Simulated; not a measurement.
# λ, α²F and ρ(T) of NbInAu in the AlB2 type, part 2 of 3

Wanted: the electron–phonon coupling λ, α²F(ω) and the phonon-limited resistivity of NbInAu in the AlB2 type, on meshes from cheap to dear.

DFT PBE, scalar-relativistic, plane waves, PAW; PAW set soft_1.

So far. Step 4 (Relaxing cell and atoms): The largest force is now zero by symmetry and the largest stress component 0.0082 GPa. Step 5 (Tight relaxation): The largest force is now zero by symmetry and the largest stress component 6.1e-4 GPa, small enough for phonons. The relaxed cell has a = 4.683, c = 3.035 Å (conventional setting).

The structure was built from a prototype and need not be the compound's stable phase.

## 6. Lattice stability: q 2×2×2, k 4×4×6

Before any scattering is computed, the phonons show whether the structure is a minimum.

Contents of input.yaml:

```yaml
crystal:
  lattice:
    - [4.6831259005, 0.0, 0.0]
    - [-2.3415629502, 4.055705999, 0.0]
    - [0.0, 0.0, 3.0346917947]
  atoms:
    - { symbol: Nb, position: [0.0, 0.0, 0.0] }
    - { symbol: In, position: [0.3333333333, 0.6666666667, 0.5] }
    - { symbol: Au, position: [0.6666666667, 0.3333333333, 0.5] }
kpoints:
  mp_grid: { grid: [4, 4, 6] }
hamiltonian:
  xc: pbe
  pseudopotentials: { kind: paw, paw: { folder: soft_1 } }
scf:
  occupations: { method: methfessel_paxton, width: 0.2 }
output:
  eigenvalues: true
phonons:
  method: dfpt
  qmesh: [2, 2, 2]
  temperatures: { t_max: 1000, t_step: 50 }
  qpath:
    path:
      - [[0.0, 0.0, 0.0], [0.5, 0.0, 0.0], [0.33333333, 0.33333333, 0.0], [0.0, 0.0, 0.0], [0.0, 0.0, 0.5], [0.5, 0.0, 0.5], [0.33333333, 0.33333333, 0.5], [0.0, 0.0, 0.5]]
      - [[0.5, 0.0, 0.5], [0.5, 0.0, 0.0]]
      - [[0.33333333, 0.33333333, 0.5], [0.33333333, 0.33333333, 0.0]]
    npoints: 10
```

Launch:

```console
> dft run input.yaml --threads 4 --pin off --max-ram 12288MiB --backend cpu --events-out ev --progress --plain --runs-dir out
```

Numbers of over 12 decimals in the logs are rounded to 6 here.

Output:

```text
[...]
Crystal: 3 atoms, lattice volume = 57.639 Å³
Basis set: ecut = 420 eV, 1121 PW (Γ), exchange–correlation on 64×64×48 points (8 copies of the dense FFT grid, shifted against one another)
Bands: 27, of which v1, the nominal top of the filled ones, is band 23 counted from 1 (22 counted from 0)
Symmetry: 12 space group operations
k-points: 16 of 96 (time reversal used)
[...]
SCF iter   1: F=—  HF=-23310.886977 eV  |F-HF|=—  |Δ(HF+E_count)|=         —  Δρ=2.76e-1  dr2=9.56e1  ethr=3.10e-3  ⟨swp⟩=4.9  Hψ=1517  notcnv=0
[...]
SCF iter  13: F=-23301.274418 eV  HF=-23301.274418 eV  |F-HF|=7.28e-12  |Δ(HF+E_count)|=  3.64e-12  S|Δr|=    0.00e0  Δρ=2.39e-8  dr2=3.39e-13  ethr=1.00e-12  ⟨swp⟩=5.8  Hψ=1833  notcnv=0
SCF 1 converged in 13 iterations: F = -23301.274418 eV  dr2 = 3.39e-13
[...]
phonons: the bands overlap, so this run is a metal and interpolates without the dipole-dipole term. If the crystal is really an insulator or semiconductor, its LO-TO splitting is missing
NSCF: frozen V_eff on 16 k-points
[...]
DFPT response loops at q = (0, 0, 0) (fractional): preconditioner auto → Kerker (q_TF=auto, 2.618 Å⁻¹) (partly filled bands, converged f_vac=0.000); β = 1.00, the filter's whole step (`scf.mixing.beta` (0.50) is not read by the response loops under this deck's `scf.mixing.preconditioner`; to damp them name `kerker` or `kerker_dos`, under which they read `scf.mixing.beta`, and type it under 1.00, their step now; both keys bind the ground state too); Broyden in place of MSR1
[...]
SCF converged after 13 iterations
Stability not checked: this state was not tested for a lower state beside it, because cold or Methfessel-Paxton smearing, or corrected tetrahedra, fill the levels in a way that the test cannot read (fill_not_monotonic; see scf.lower_state_search)
Free energy (F): -23301.274418 eV
[...]
Internal energy: -23301.266169 eV  (E = F + TS)
E sigma→0 (E₀):  -23301.272356 eV
Entropy (-TS):   -0.008249 eV (-2.750 meV/atom)
Fermi energy:    16.859963 eV
Step filling:    the computed levels leave a gap of 0.0852 eV = 0.4 smearing widths at the electron count; against every level under it full and every level over it empty, smearing changes F+E_penalty+E_count by -0.423 meV and its σ→0 estimate by +1.639 meV
[...]
--- Band table (eV; the first three rows and the last of 16) ---
  k-point 0: bands = [... 19 lower, 14.6627, 14.6627, 15.0197, 17.8722, 18.6846, 18.6846, 20.7064, 20.7064]
  k-point 1: bands = [... 19 lower, 15.3325, 15.3325, 15.7170, 17.7433, 17.7433, 18.1309, 21.1071, 21.9748]
  k-point 2: bands = [... 19 lower, 15.9535, 16.4911, 16.4911, 16.9214, 16.9214, 19.0926, 19.7292, 21.4244]
  k-point 15: bands = [... 19 lower, 14.7521, 14.9835, 15.7266, 16.0023, 17.8210, 19.2320, 19.4967, 20.2131]
--- Phonons (Γ-DFPT): 6 representative perturbations + reference (Σ response iterations 18) ---
  ASR residual: 5.657e-5 → 0.000e0 eV/Å²; symmetrization residual: 2.343e-5 eV/Å²
  ASR residual per site (eV/Å²): 5.66e-5 2.76e-5 6.73e-6
  Γ frequencies (cm⁻¹): 0.00 0.00 0.00 34.08 110.82 125.07 125.07 186.16 186.16
--- Phonons (arbitrary-q DFPT): 4 irreducible q on the 2×2×2 mesh ---
  q = [0.0000, 0.0000, 0.0000] (star 1, of the zone-centre solve; hermiticity 4.49e-6, symmetrization 2.27e-10): -0.00 -0.00 0.00 34.08 110.82 125.07 125.07 186.16 186.16
  q = [0.0000, 0.0000, -0.5000] (star 1, 6 solved perturbations in 132 linear systems a pass and spin channel, the states on 28 of 96 k-point pairs; hermiticity 2.17e-6, symmetrization 1.71e-9): 67.24 70.41 70.41 108.81 143.90 156.74 156.74 180.01 180.01
  q = [0.0000, -0.5000, 0.0000] (star 3, 9 solved perturbations on 28 of 96 k-point pairs; hermiticity 8.08e-5, symmetrization 2.06e-5): 40.88 43.03 59.45 88.30 99.23 106.00 125.97 173.78 198.94
[...]
sum rule: each row above includes the acoustic sum rule's correction from the zone centre's row sums; it moved no ω² by more than (0.41 cm⁻¹)²
  mesh force constants: q→R imaginary residual 1.60e-17; ASR residual 5.657e-5 → 0.000e0 eV/Å²; symmetrization residual 6.217e-15 eV/Å²
  interpolated dispersion: 93 rows × 9 modes
  density of states and harmonic sums: on the 16×16×20 q-mesh, interpolated from the force constants of a 2×2×2 supercell (no non-analytic term)
  largest difference from the sums on the solved wave vectors: F 8.31e-2 eV, S 1.15e-4 and C_V 3.23e-5 eV/K
  zero-point energy: 0.062812 eV/cell   skipped modes (ω ≤ 0): 3   left out of the sums: 6.51e-5 of the cell's modes: C_V's classical limit lies that fraction below 3 k_B per atom; for a crystal, a wire or a layer, F and S can be off by more, and a phonons.interpolated_qmesh denser along its periods is the remedy for the sampling
```

It took 42 s on 4 threads of Arm Neoverse V1, shared host; peak memory 0.54 GiB.

The column dr2 measures how far the density is from self-consistency, as an energy; F and HF (Harris–Foulkes) agree once it is small.

Numbers from this step:

- zero point energy: 0.06281 eV/cell
- share of imaginary modes in the plain interpolation between solved wavevectors: 0
- highest frequency, solved or plainly interpolated: 198.9 cm⁻¹
- Debye temperature (second moment): 229 K

Solved on the 2×2×2 mesh alone; all other wavevectors are interpolated. Phonon branches along the path, in cm⁻¹:

| point | branch 1 | branch 2 | branch 3 | branch 4 | branch 5 | branch 6 | branch 7 | branch 8 | branch 9 |
| --- | --- | --- | --- | --- | --- | --- | --- | --- | --- |
| Γ | 0 | 0 | 0 | 34 | 111 | 125 | 125 | 186 | 186 |
| M | 41 | 43 | 59 | 88 | 99 | 106 | 126 | 174 | 199 |
| K | 37 | 46 | 60 | 85 | 98 | 98 | 141 | 184 | 188 |
| Γ | 0 | 0 | 0 | 34 | 111 | 125 | 125 | 186 | 186 |
| A | 67 | 70 | 70 | 109 | 144 | 157 | 157 | 180 | 180 |
| L | 51 | 52 | 78 | 100 | 121 | 158 | 167 | 177 | 181 |
| H | 40 | 54 | 78 | 108 | 118 | 154 | 160 | 177 | 187 |
| A | 67 | 70 | 70 | 109 | 144 | 157 | 157 | 180 | 180 |
| jump to L | 51 | 52 | 78 | 100 | 121 | 158 | 167 | 177 | 181 |
| M | 41 | 43 | 59 | 88 | 99 | 106 | 126 | 174 | 199 |
| jump to H | 40 | 54 | 78 | 108 | 118 | 154 | 160 | 177 | 187 |
| K | 37 | 46 | 60 | 85 | 98 | 98 | 141 | 184 | 188 |

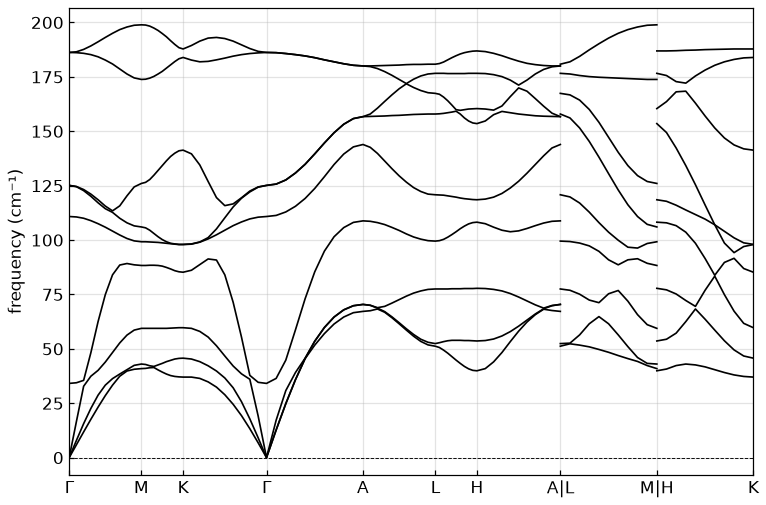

Phonon branches along the path.

Among the solved wavevectors the lowest mode, translations apart, is 34.1 cm⁻¹, so these are real on this k mesh.

## 7. Electron–phonon run: q 2×2×2, k 4×4×6, scattering 8×8×8

A first run on coarse meshes.

Edit input.yaml of step 6 so:

```diff
@@ -28 +28,6 @@
     npoints: 10
+  electrical_resistivity:
+    mesh: [8, 8, 8]
+    temperatures: [20.0, 50.0, 77.0, 100.0, 150.0, 200.0, 300.0, 400.0, 600.0, 800.0]
+  superconductivity: { mesh: [8, 8, 8], eliashberg_equations: false }
+  electron_occupations: "off"
```

Output:

```text
[...]
Crystal: 3 atoms, lattice volume = 57.639 Å³
Basis set: ecut = 420 eV, 1121 PW (Γ), exchange–correlation on 64×64×48 points (8 copies of the dense FFT grid, shifted against one another)
Bands: 27, of which v1, the nominal top of the filled ones, is band 23 counted from 1 (22 counted from 0)
Symmetry: 12 space group operations
k-points: 16 of 96 (time reversal used)
[...]
SCF iter   1: F=—  HF=-23310.886977 eV  |F-HF|=—  |Δ(HF+E_count)|=         —  Δρ=2.76e-1  dr2=9.56e1  ethr=3.10e-3  ⟨swp⟩=4.9  Hψ=1517  notcnv=0
[...]
SCF iter  13: F=-23301.274418 eV  HF=-23301.274418 eV  |F-HF|=7.28e-12  |Δ(HF+E_count)|=  3.64e-12  S|Δr|=    0.00e0  Δρ=2.39e-8  dr2=3.39e-13  ethr=1.00e-12  ⟨swp⟩=5.8  Hψ=1833  notcnv=0
SCF 1 converged in 13 iterations: F = -23301.274418 eV  dr2 = 3.39e-13
[...]
SCF iter   1: F=—  HF=-23310.886977 eV  |F-HF|=—  |Δ(HF+E_count)|=         —  Δρ=2.76e-1  dr2=9.56e1  ethr=3.10e-3  ⟨swp⟩=4.9  Hψ=1517  notcnv=0
[...]
SCF iter  13: F=-23301.274418 eV  HF=-23301.274418 eV  |F-HF|=3.64e-12  |Δ(HF+E_count)|=  3.64e-12  S|Δr|=    0.00e0  Δρ=2.38e-8  dr2=3.46e-13  ethr=1.00e-12  ⟨swp⟩=2.1  Hψ=857  notcnv=0
SCF 2 converged in 13 iterations: F = -23301.274418 eV  dr2 = 3.46e-13
[...]
SCF converged after 13 iterations
[...]
Free energy (F): -23301.274418 eV
[...]
Internal energy: -23301.266169 eV  (E = F + TS)
E sigma→0 (E₀):  -23301.272356 eV
Entropy (-TS):   -0.008249 eV (-2.750 meV/atom)
Fermi energy:    16.859963 eV
[...]
--- Band table (eV; the first three rows and the last of 16) ---
  k-point 0: bands = [... 19 lower, 14.6627, 14.6627, 15.0197, 17.8722, 18.6846, 18.6846, 20.7064, 20.7064]
  k-point 1: bands = [... 19 lower, 15.3325, 15.3325, 15.7170, 17.7433, 17.7433, 18.1309, 21.1071, 21.9748]
  k-point 2: bands = [... 19 lower, 15.9535, 16.4911, 16.4911, 16.9214, 16.9214, 19.0926, 19.7292, 21.4244]
  k-point 15: bands = [... 19 lower, 14.7521, 14.9835, 15.7266, 16.0023, 17.8210, 19.2320, 19.4967, 20.2131]
[...]
ASR residual: 1.089e-5 → 0.000e0 eV/Å²; symmetrization residual: 1.034e-6 eV/Å²
  ASR residual per site (eV/Å²): 6.60e-6 6.03e-6 1.09e-5
  Γ frequencies (cm⁻¹): 0.00 0.00 0.00 34.08 110.82 125.06 125.06 186.16 186.16
--- Phonons (arbitrary-q DFPT): 4 irreducible q on the 2×2×2 mesh ---
[...]
interpolated dispersion: 93 rows × 9 modes
[...]
--- Electrical resistivity: potentials and phonons of a 2×2×2 supercell ---
  scattering by harmonic phonons alone, with no dipole-dipole term; scattering by other electrons, impurities, surfaces and spin disorder is left out, and so is spin–orbit coupling
  the resistivity is that of a variational response, whose dependence on the energy is improved iteratively
  at the Fermi level of each mesh (of a tensor a third of its trace):
           mesh   spin    states/(eV spin)  plasma energy (eV)         λ      λ_tr    ħω_log (meV)
          8×8×8                     1.5568              3.3780    0.8389    0.8539           9.083
          4×4×4                    21.6850              3.1246    5.5426    9.2108          14.029
  resistivity on the deck's mesh, µΩ·cm:
     T (K)       trace/3  mesh converged            xx            yy            zz    lowest order   relaxation time
     20.00     8.1592e-1              no     9.0001e-1     9.0001e-1     6.4773e-1        1.2847e0         8.2983e-1
     50.00      8.6714e0              no      8.7832e0      8.7832e0      8.4477e0        9.8694e0          8.2111e0
     77.00      1.7606e1              no      1.8012e1      1.8012e1      1.6794e1        1.9002e1          1.6699e1
    100.00      2.5211e1              no      2.5979e1      2.5979e1      2.3674e1        2.6789e1          2.3969e1
    150.00      4.1210e1              no      4.2874e1      4.2874e1      3.7882e1        4.3307e1          3.9284e1
    200.00      5.6578e1              no      5.9186e1      5.9186e1      5.1361e1        5.9305e1          5.3994e1
    300.00      8.6076e1              no      9.0655e1      9.0655e1      7.6917e1        9.0107e1          8.2223e1
    400.00      1.1407e2              no      1.2063e2      1.2063e2      1.0096e2        1.1963e2          1.0903e2
    600.00      1.6656e2              no      1.7728e2      1.7728e2      1.4512e2        1.7587e2          1.5937e2
    800.00      2.1575e2              no      2.3126e2      2.3126e2      1.8473e2        2.2969e2          2.0672e2
  mean free path at 20 K (of a tensor a third of its trace): 308 nm by what each carries, 167 by the Fermi surface alone
  Hall coefficient in a weak field at 20 K (a third of the trace): 1.475e-10 m³/C (how far it moves between the two finest meshes is not known); by each state's relaxation time: 1.532e-10 m³/C; by a constant relaxation time: -5.990e-11 m³/C
[...]
the resistivity times a path that all electrons share, by the Fermi surface of the deck's mesh alone (a third of the trace): 1.352e-15 Ω·m²
  not converged in the mesh (λ; λ_tr; the resistivity at 20 K by 84.35 %; the resistivity at 50 K by 44.71 %; the resistivity at 77 K by 44.85 %; the resistivity at 100 K by 42.64 %; the resistivity at 150 K by 39.56 %; the resistivity at 200 K by 36.97 %; the resistivity at 300 K by 37.73 %; the resistivity at 400 K by 40.56 %; the resistivity at 600 K by 47.01 %; the resistivity at 800 K by 52.68 %): between neighb [...]
  vibrations of 8 cells: unjudged by the run; compare a larger repeat
  the changes of the potential over all sites missed a rigid shift's by 0.00 % (the site terms' by 0.02 %)
  between the force constants' wavevectors the phonons are obtained by Fourier interpolation alone: phonons.electron_occupations is off
--- Superconductivity: potentials and phonons of a 2×2×2 supercell ---
  pairing by harmonic phonons, in the closed forms alone; spin fluctuations are left out, and so is spin–orbit coupling
           mesh         λ    ħω_log (meV)  μ* declared at (meV)
          8×8×8    0.8389           9.083               11.388
          4×4×4    5.5426          14.029               15.863
  λ by the species' shares of the modes' patterns: Nb 0.3097, In 0.1826, Au 0.3466
  transition temperature on the deck's mesh (K), isotropic and anisotropic, restricted to the Fermi surface (FSR) and over the full bandwidth (FBW), and the last with the density of states resolved in a narrower window:
        μ*   McMillan   Allen–Dynes      iso. FSR      iso. FBW    aniso. FSR    aniso. FBW  narrow window
      0.08      6.106         6.459             -             -             -             -              -
      0.10      5.427         5.710             -             -             -             -              -
      0.12      4.770         4.997             -             -             -             -              -
      0.13      4.452         4.654             -             -             -             -              -
      0.14      4.141         4.321             -             -             -             -              -
      0.16      3.543         3.685             -             -             -             -              -
      0.20      2.460         2.544             -             -             -             -              -
  not judged without the Eliashberg equations: between neighbouring meshes, the two finest first, λ moves by 560.67 %
  vibrations of 8 cells: unjudged by the run; compare a larger repeat
[...]
```

Run time: 79 s. Hardware: 4 threads; peak memory 0.8 GiB.

This step gave:

```yaml
resistivity_at_300_k: 86.08 μΩ cm, mean of the axes
coupling_constant_lambda: 0.8389
density_of_states_at_the_fermi_level: 1.557 states/eV a spin and cell
log_mean_phonon_energy_omega_log: 9.083 meV
transport_coupling_constant_lambda_tr: 0.7666, 0.7666, 1.028 (xx, yy, zz)
drude_plasma_energy: 3.135, 3.135, 3.818 eV (xx, yy, zz)
resistivity_times_mean_free_path: 14.61, 14.61, 11.35 × 10⁻¹⁶ Ω m² (xx, yy, zz)
second_moment_phonon_energy_omega: 11.39 meV
```

The Eliashberg function α²F has structure finer than the step of the table below, so its rows give means over 1 meV, whole bins alone (the curve runs from 0.096 to 24.6 meV). Peaks (meV: height): α²F 7.4: 1.11, 9.2: 0.569, 11.1: 0.315, 13.0: 0.461, 14.7: 0.295, 19.4: 0.334, 21.7: 0.416; α²F tr 7.4: 1.26, 9.2: 0.657, 11.1: 0.328, 12.8: 0.434, 21.7: 0.421.

Eliashberg function α²F against phonon energy; means over each step:

| phonon energy (meV) | α²F | α²F tr |
| --- | --- | --- |
| 1 | 1.1e-4 | 5.2e-5 |
| 2 | 0.00182 | 9.3e-4 |
| 3 | 0.00897 | 0.00579 |
| 4 | 0.0367 | 0.0311 |
| 5 | 0.209 | 0.194 |
| 6 | 0.271 | 0.273 |
| 7 | 0.569 | 0.624 |
| 8 | 0.368 | 0.391 |
| 9 | 0.344 | 0.385 |
| 10 | 0.0367 | 0.0347 |
| 11 | 0.155 | 0.168 |
| 12 | 0.145 | 0.154 |
| 13 | 0.348 | 0.310 |
| 14 | 0.147 | 0.156 |
| 15 | 0.251 | 0.236 |
| 16 | 0.167 | 0.167 |
| 17 | 0.130 | 0.143 |
| 18 | 0.146 | 0.155 |
| 19 | 0.262 | 0.241 |
| 20 | 0.198 | 0.170 |
| 21 | 0.0900 | 0.0853 |
| 22 | 0.220 | 0.233 |
| 23 | 0.111 | 0.106 |
| 24 | 0.0578 | 0.0658 |

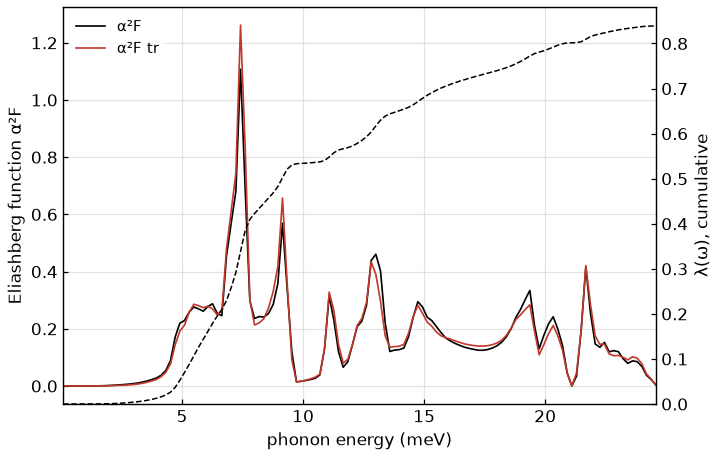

Eliashberg function α²F, plotted against phonon energy. The dashed line is the running λ.

By its own test the run is not converged in the mesh. λ = 0.839 and 86.1 μΩ cm at 300 K. The run's own test puts 38 % between its two finest meshes on the component of the resistivity at 300 K that moves most, so it is not converged. By the run's own test λ moves by 561 % between its two finest scattering meshes.

## 8. Resistivity: q 3×3×2, k 6×6×8, scattering 8×8×12

The next rung changes the q mesh, which sets the reach of the force constants and couplings; the k mesh of the density and its response; the scattering mesh, which samples the Fermi surface.

Edit input.yaml of step 7 so:

```diff
@@ -10,3 +10,3 @@
 kpoints:
-  mp_grid: { grid: [4, 4, 6] }
+  mp_grid: { grid: [6, 6, 8] }
 hamiltonian:
@@ -20,3 +20,3 @@
   method: dfpt
-  qmesh: [2, 2, 2]
+  qmesh: [3, 3, 2]
   temperatures: { t_max: 1000, t_step: 50 }
@@ -29,5 +29,4 @@
   electrical_resistivity:
-    mesh: [8, 8, 8]
+    mesh: [8, 8, 12]
     temperatures: [20.0, 50.0, 77.0, 100.0, 150.0, 200.0, 300.0, 400.0, 600.0, 800.0]
-  superconductivity: { mesh: [8, 8, 8], eliashberg_equations: false }
-  electron_occupations: "off"
+  superconductivity: { mesh: [8, 8, 12] }
```

Output:

```text
[...]
Crystal: 3 atoms, lattice volume = 57.639 Å³
Basis set: ecut = 420 eV, 1121 PW (Γ), exchange–correlation on 64×64×48 points (8 copies of the dense FFT grid, shifted against one another)
Bands: 27, of which v1, the nominal top of the filled ones, is band 23 counted from 1 (22 counted from 0)
Symmetry: 12 space group operations
k-points: 35 of 288 (time reversal used)
[...]
gaps at the Fermi level over the full bandwidth under μ* = 0.1, 1.968 K: 0.443 to 1.619 meV
[...]
not converged in the mesh (λ, the transition temperature): between neighbouring meshes, the two finest first, λ moves by 10.20 % and the anisotropic transition temperature over the full bandwidth at μ* = 0.13 by 6.15 %; converged means that the two finest part by at most 2.00 % and 5.00 %
  vibrations of 18 cells: unjudged by the run; compare a larger repeat
[...]
[key lines of the parts left out:]
SCF converged after 13 iterations
Free energy (F): -23301.260355 eV
Fermi energy:    16.819198 eV
```

Run time: 3.8 min. Hardware: 4 threads; peak memory 0.85 GiB.

Numbers from this step:

| Property | Result |
| --- | --- |
| zero point energy | 0.06094 eV/cell |
| highest frequency, solved or plainly interpolated | 199.1 cm⁻¹ |
| Debye temperature (second moment) | 223 K |
| resistivity at 300 K | 109.4 μΩ cm, mean of the axes |
| coupling constant λ | 1.098 |
| density of states at the Fermi level | 1.775 states/eV a spin and cell |
| log mean phonon energy ħω_log | 8.71 meV |
| transport coupling constant λ_tr | 1.032, 1.032, 1.359 (xx, yy, zz) |
| Drude plasma energy | 3.273, 3.273, 3.293 eV (xx, yy, zz) |
| resistivity times mean free path | 13.13, 13.13, 12.51 × 10⁻¹⁶ Ω m² (xx, yy, zz) |
| second-moment phonon energy ħω₂ | 10.41 meV |

By its own test the run is not converged in the mesh. λ = 1.10 and 109 μΩ cm at 300 K, against 0.839 and 86.1 in the run with q 2×2×2, k 4×4×6, scattering 8×8×8 (+30.9 % and +27.1 %). The run's own test puts 15 % between its two finest meshes on the component of the resistivity at 300 K that moves most. By the run's own test λ moves by 10 % between its two finest scattering meshes.

(Part 2 of 3 ends here.)

[Logs are printed without paths, hosts, clocks, repeated set-up lines and the standing remarks that a program may print on its own settings, such as how far it seeks lower states.]

[Hosts, paths, dates, database ids (printed as entryN), source tags and the programs' standing remarks are cut or masked in the printed files.]
